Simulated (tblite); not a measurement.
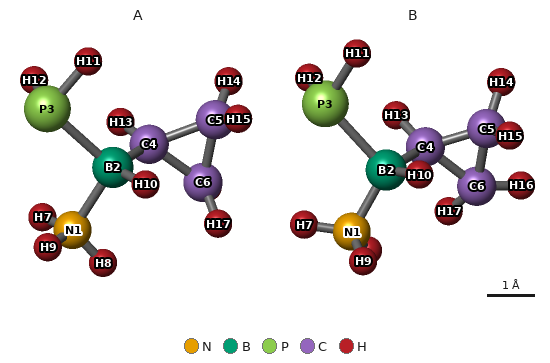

Two geometries of C3H11BNP, drawn at one scale. One is the start of a relaxation, the other its converged end. The picture is a ball-and-stick view, seen at a tilt.

Theory: GFN2-xTB geometry optimisation, gas phase in tblite. 

> Which of the two is the end point?

Structure A is the relaxed one. After 128 geometry steps the energy has fallen by 5.651 eV. The atom that moves furthest after the best rigid fit is H17 (1.59 Å). By element the largest moves are H 1.59 Å, P 0.40 Å, C 0.24 Å, N 0.20 Å, B 0.10 Å. Some distances before and after: N1–B2 1.521 → 1.655 Å, C4–C5 1.381 → 1.502 Å, P3–H11 1.461 → 1.379 Å, P3–H12 1.468 → 1.388 Å. Bond angles that change, for instance: C5–C6–H17 147.3° → 117.6°, C4–C6–H16 144.1° → 119.0°, C4–C6–H17 95.8° → 118.4°. Groups turn about N1–B2 by about 50°. Cost: 2.3 s on 1 thread of Intel(R) Xeon(R) Processor @ 2.50GHz (shared host).
